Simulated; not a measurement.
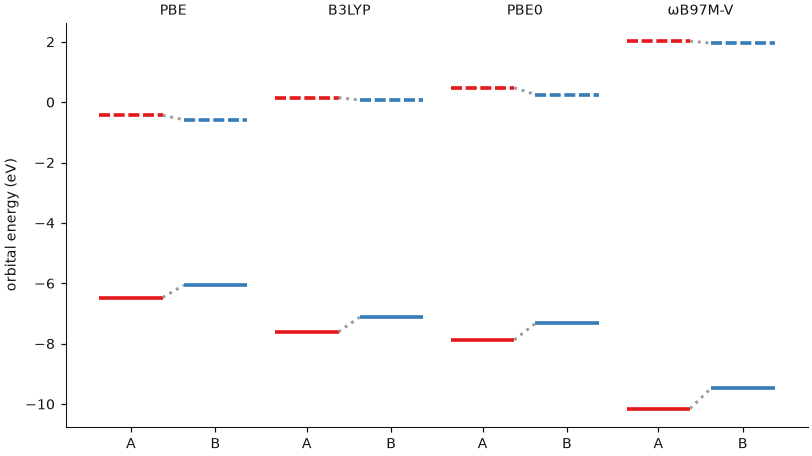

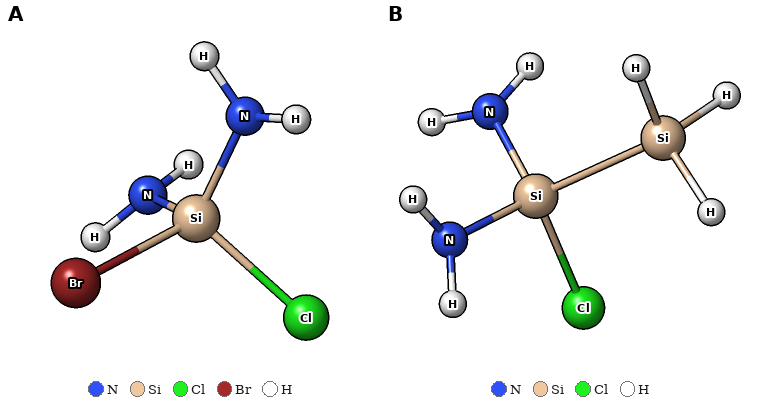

One change: A, SiN₂H₄BrCl (SMILES N[Si](N)(Cl)Br), becomes B, Si₂N₂H₇Cl (SMILES N[Si](N)([SiH3])Cl). Br on Si is replaced by SiH₃. HOMO (solid) and LUMO (dashed) computed in def2-TZVPP at PBE0-D4/def2-TZVP geometries, both minima by their frequencies, gas phase. Empty levels above zero depend strongly on the basis.

What does the change do to HOMO and LUMO?

Answer. PBE: the HOMO rises by 0.41 eV, the LUMO falls by 0.14 eV, and the separation goes from 6.03 to 5.48 eV. B3LYP: the HOMO rises by 0.48 eV, the LUMO falls by 0.08 eV, and the separation goes from 7.76 to 7.19 eV. PBE0: the HOMO rises by 0.54 eV, the LUMO falls by 0.23 eV, and the separation goes from 8.35 to 7.58 eV. ωB97M-V: the HOMO rises by 0.68 eV, the LUMO falls by 0.07 eV, and the separation goes from 12.17 to 11.42 eV.

Do the functionals agree on the effect?

Answer. They agree on the direction for both levels; the HOMO shift lies between 0.41 and 0.68 eV and the LUMO shift between −0.23 and −0.07 eV, while the separations themselves differ by up to 6.1 eV between functionals.
